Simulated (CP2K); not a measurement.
**PM3 run of SiHCl2F (SMILES F[SiH](Cl)Cl)**

Aim: the energy change on altering one bond length of SiHCl2F at PM3, from 2 runs. 

The results are computed with CP2K 2026.2.

2 further runs of the same task are left out: 1 that didn't finish, 1 set aside as unsound or not needed.

## 1. The structure to begin with

SiHCl2F: 5 atoms, total charge 0, spin state singlet. As SMILES, `F[SiH](Cl)Cl`. Geometry: relaxed at PBE0-D4/def2-TZVP.

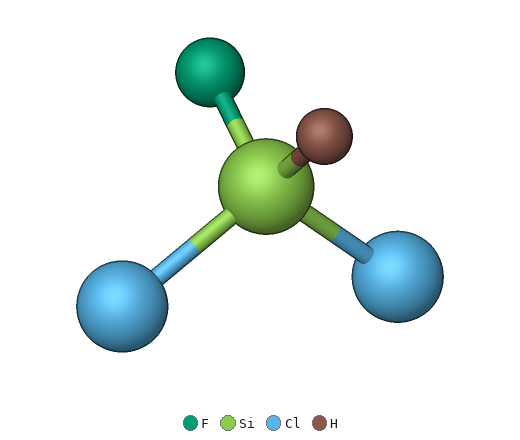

The structure, seen from a chosen angle (fluorine teal, silicon green, chlorine blue, hydrogen brown).

## 2. A single-point energy at PM3

mol.inp

```
&FORCE_EVAL
  METHOD QS
  &DFT
    &QS
      METHOD PM3
      EPS_DEFAULT 1.0E-10
      &SE
        &COULOMB
          CUTOFF [angstrom] 50
          RC_RANGE [angstrom] 0
        &END COULOMB
        &EXCHANGE
          CUTOFF [angstrom] 50
          RC_RANGE [angstrom] 0
        &END EXCHANGE
      &END SE
    &END QS
    &POISSON
      PERIODIC NONE
      POISSON_SOLVER ANALYTIC
    &END POISSON
    &SCF
      SCF_GUESS ATOMIC
      EPS_SCF 1.0E-07
      MAX_SCF 100
      ADDED_MOS 8
      &DIAGONALIZATION
        ALGORITHM STANDARD
      &END DIAGONALIZATION
      &MIXING
        METHOD DIRECT_P_MIXING
        ALPHA 0.4
      &END MIXING
    &END SCF
    &PRINT
      &MOMENTS
        PERIODIC F
        REFERENCE COM
        MAX_MOMENT 1
      &END MOMENTS
      &MO ON
        ENERGIES T
        OCCUPATION_NUMBERS T
        NDIGITS 6
        &EACH
          QS_SCF 0
        &END EACH
        ADD_LAST NUMERIC
      &END MO
      &HIRSHFELD OFF
      &END HIRSHFELD
    &END PRINT
  &END DFT
  &SUBSYS
    &CELL
      ABC 14.6 15 14.7
      PERIODIC NONE
    &END CELL
    &COORD
      F      0.035500    -0.682700     1.466900
      Si     0.115700    -0.048400     0.020800
      Cl    -0.511900     1.872300     0.131500
      Cl    -1.092800    -1.108700    -1.208300
      H      1.503300    -0.106100    -0.452400
    &END COORD
    &TOPOLOGY
      &CENTER_COORDINATES
      &END CENTER_COORDINATES
    &END TOPOLOGY
  &END SUBSYS
&END FORCE_EVAL

&GLOBAL
  PROJECT mol
  RUN_TYPE ENERGY
  PRINT_LEVEL MEDIUM
&END GLOBAL
```

Run with:

```
$ OMP_NUM_THREADS=1 cp2k.psmp -i mol.inp -o mol.out
```

Output, cut to the lines that bear on the results:

```text
CP2K| version string:                                       CP2K version 2026.2
[...]
 GLOBAL| Method name                                                        CP2K
[...]
 GLOBAL| Run type                                                         ENERGY
[...]
 *** WARNING in qs_environment.F:2210 :: More added MOs requested than     ***
 *** available. The full set of unoccupied MOs will be used. Use           ***
 *** 'ADDED_MOS -1' to always use all available MOs and to get rid of this ***
[...]
                             - Atoms:                                          5
[...]
                             - Spherical basis functions:                     17
[...]
 Number of electrons:                                                         26
[...]
     1 P_Mix/Diag. 0.40E+00    0.0     0.67036749       -39.9580423737 -4.00E+01
[...]
    18 DIIS/Diag.  0.84E-07    0.0     0.00000009       -42.8605844990 -1.78E-13
  *** SCF run converged in    18 steps ***
  Core-core repulsion energy [eV]:                           1240.41631976166582
  Core Hamiltonian energy [eV]:                             -1872.48813248481770
  Two-electron integral energy [eV]:                        -1068.44800879297941
  Electronic energy [eV]:                                   -2406.71213688130729
  Total energy [eV]:                                        -1166.29581711964147
  Atomic reference energy [eV]:                              1159.06158969495914
  Heat of formation [kcal/mol]:                              -166.82526077125550
[...]
 SE_DIPOLE| Moment [Debye]         -1.99581339       0.54497138      -0.34741805
 SE_DIPOLE| Derivative [a.u.]       0.00000000       0.00000000       0.00000000
 ENERGY| Total FORCE_EVAL ( QS ) energy [hartree]            -42.860584499036229
[...]
```

Run time: 1.2 s. Hardware: 1 thread of Intel Xeon at 2.70GHz, shared host; peak memory 0.18 GiB.

## 3. The distorted shape, same level

molecule.inp

```
&GLOBAL
  PROJECT_NAME molecule
  RUN_TYPE ENERGY
  PRINT_LEVEL MEDIUM
&END GLOBAL
&FORCE_EVAL
  METHOD QS
  &DFT
    &QS
      METHOD PM3
      EPS_DEFAULT 1.0E-10
      &SE
        &COULOMB
          CUTOFF [angstrom] 50
          RC_RANGE [angstrom] 0
        &END COULOMB
        &EXCHANGE
          CUTOFF [angstrom] 50
          RC_RANGE [angstrom] 0
        &END EXCHANGE
      &END SE
    &END QS
    &POISSON
      PERIODIC NONE
      POISSON_SOLVER ANALYTIC
    &END POISSON
    &SCF
      SCF_GUESS ATOMIC
      EPS_SCF 1.0E-07
      MAX_SCF 100
      ADDED_MOS 8
      &DIAGONALIZATION
        ALGORITHM STANDARD
      &END DIAGONALIZATION
      &MIXING
        METHOD DIRECT_P_MIXING
        ALPHA 0.4
      &END MIXING
    &END SCF
    # extra output
    &PRINT
      &MOMENTS
        PERIODIC F
        REFERENCE COM
        MAX_MOMENT 1
      &END MOMENTS
      &MO ON
        ENERGIES T
        OCCUPATION_NUMBERS T
        NDIGITS 6
        &EACH
          QS_SCF 0
        &END EACH
        ADD_LAST NUMERIC
      &END MO
      &HIRSHFELD OFF
      &END HIRSHFELD
    &END PRINT
  &END DFT
  # atoms, cell and kinds
  &SUBSYS
    &CELL
      ABC 15 15 14.7
      PERIODIC NONE
    &END CELL
    &COORD
      F     -0.380816    -0.665389     1.608872
      Si    -0.300616    -0.031089     0.162772
      Cl    -0.928216     1.889611     0.273472
      Cl    -1.509116    -1.091389    -1.066328
      H      1.503300    -0.106100    -0.452400
    &END COORD
    &TOPOLOGY
      &CENTER_COORDINATES
      &END CENTER_COORDINATES
    &END TOPOLOGY
  &END SUBSYS
&END FORCE_EVAL
```

Run with:

```
$ OMP_NUM_THREADS=1 cp2k.psmp -i molecule.inp -o molecule.out
```

Output, cut to the lines that bear on the results:

```text
CP2K| version string:                                       CP2K version 2026.2
[...]
 GLOBAL| Method name                                                        CP2K
[...]
 GLOBAL| Run type                                                         ENERGY
[...]
 *** WARNING in qs_environment.F:2210 :: More added MOs requested than     ***
 *** available. The full set of unoccupied MOs will be used. Use           ***
 *** 'ADDED_MOS -1' to always use all available MOs and to get rid of this ***
[...]
                             - Atoms:                                          5
[...]
                             - Spherical basis functions:                     17
[...]
 Number of electrons:                                                         26
[...]
     1 P_Mix/Diag. 0.40E+00    0.0     0.67092621       -39.9939834178 -4.00E+01
[...]
    18 DIIS/Diag.  0.27E-07    0.0     0.00000006       -42.8252111274 -1.42E-13
  *** SCF run converged in    18 steps ***
  Core-core repulsion energy [eV]:                           1226.38456733080079
  Core Hamiltonian energy [eV]:                             -1871.64103084998919
  Two-electron integral energy [eV]:                        -1040.15359041353622
  Electronic energy [eV]:                                   -2391.71782605675753
  Total energy [eV]:                                        -1165.33325872595651
  Atomic reference energy [eV]:                              1159.06158969495914
  Heat of formation [kcal/mol]:                              -144.62813513401377
[...]
 SE_DIPOLE| Moment [Debye]         -1.87391234       0.53661695      -0.38167817
 SE_DIPOLE| Derivative [a.u.]       0.00000000       0.00000000       0.00000000
 ENERGY| Total FORCE_EVAL ( QS ) energy [hartree]            -42.825211127407684
[...]
```

It took 1.2 s on 1 thread of Intel Xeon at 2.70GHz, shared host; peak memory 0.19 GiB.

## 4. What came out

Level: PM3.

| quantity | value |
| --- | --- |
| first shape: total energy | -42.86058 Eh |
| first shape: dipole moment | 2.10 D |
| first shape: HOMO energy | -10.54 eV |
| first shape: LUMO energy | -0.85 eV |
| first shape: HOMO–LUMO gap | 9.69 eV |
| first shape: heat of formation | -166.8 kcal/mol |
| distorted shape: total energy | -42.82521 Eh |
| distorted shape: dipole moment | 1.99 D |
| distorted shape: HOMO energy | -10.27 eV |
| distorted shape: LUMO energy | -1.13 eV |
| distorted shape: HOMO–LUMO gap | 9.14 eV |
| distorted shape: heat of formation | -144.6 kcal/mol |
| energy change with the Si2–H5 bond stretched from 1.467 to 1.907 Å | 0.963 eV |

**Reading.** With the Si2–H5 bond stretched from 1.467 to 1.907 Å the energy rises by 0.96 eV (92.9 kJ/mol). The first shape isn't relaxed at this level, so the change isn't measured from a minimum.
